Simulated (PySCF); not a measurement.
# C5H6Cl2O2 (SMILES CC[C+](OC=O)[C](Cl)Cl) (charge +1, doublet): what the fields show

```xyz
15

C    -0.8897   -1.2075    1.0171
C    -0.5226    0.2687    0.7768
C    -0.0368    0.5445   -0.5814
O     1.0772   -0.0353   -1.0648
C     2.1330   -0.4017   -0.2745
O     2.1641   -0.3549    0.9068
C    -0.6813    1.4017   -1.4807
Cl   -2.1515    2.1399   -1.1118
Cl   -0.0260    1.6857   -3.0142
H    -1.1745   -1.3342    2.0568
H    -0.0643   -1.8814    0.8070
H    -1.7323   -1.4775    0.3847
H    -1.3583    0.9179    1.0300
H     0.3174    0.4682    1.4688
H     2.9413   -0.7260   -0.9427
```

Geometry: GFN2-xTB.

Level of theory: PySCF 2.14.0, density-fitted response routines, UKS B3LYP, pcH-1 on C Cl H O, non-relativistic, mean-field spin-orbit, GIAO.

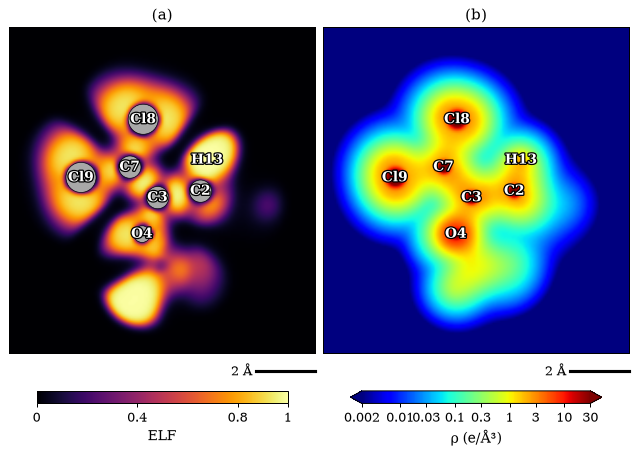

Figure 1. (a) ELF; (b) total electron density on the plane of atoms C2, C3 and C7. Grey discs cover the atomic cores in the ELF map.

Q: Read the bonding off the picture.

A: The section cuts through C, O, Cl and H sites. C–C (1.40 Å): ρ at the midpoint is about 2.1 e/Å³; the ELF peaks at about 0.95 between the atoms, as expected for a covalent bond. C–Cl (1.69 Å): the density is about 1.6 e/Å³ at the midpoint; the ELF peaks at about 0.90 between the atoms: localised, covalent bonding. C–H (1.09 Å): ρ is about 2 e/Å³ halfway; the ELF climbs to about 1 towards the hydrogen, as it does in any bond to H; a covalent bond by its length. C–O (1.35 Å): ρ is about 2.4 e/Å³ halfway, with its minimum of 2 e/Å³ about 0.5 Å from C; the ELF peaks at about 0.90 between the atoms; a shared but strongly polarised pair. C–C (1.47 Å): ρ at the midpoint is about 1.8 e/Å³; the ELF peaks at about 0.95 between the atoms, as expected for a shared electron pair. The ELF also peaks beside O4, Cl9 and Cl8, away from the bonds: non-bonding electrons, paired or unpaired.

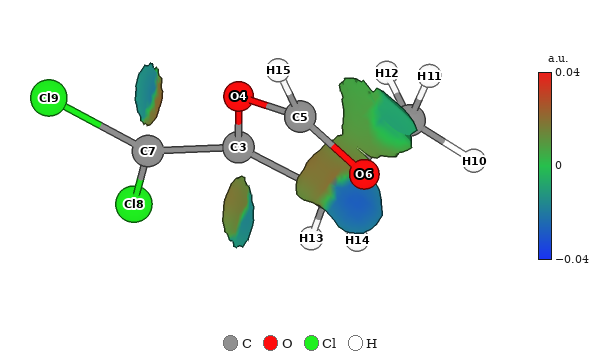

Figure 2. Non-covalent interaction (NCI) plot: the surface where the reduced density gradient is 0.5, for densities under 0.05 a.u., coloured by sign(λ₂)ρ; seen from one side.

Q: Identify the weak interactions.

A:
- Between H13 and C2 on one side and Cl8 on the other: a weak contact, attractive (blue-green) on one side and crowded (olive to red) on the other
- Between Cl9 on one side and O4 and C3 on the other: a weak contact, attractive (blue-green) on one side and crowded (olive to red) on the other
- H14···O6 (2.1 Å): a weak contact, attractive (blue-green) on one side and crowded (olive to red) on the other
- Between H11 and C1 on one side and O6 and C5 on the other: a weak contact (green)

Run time: the PySCF run behind this (15 atoms in its input) took 2.4 min on one thread of Arm Neoverse V1, with a peak memory of 1.1 GiB. The host was shared with other jobs.
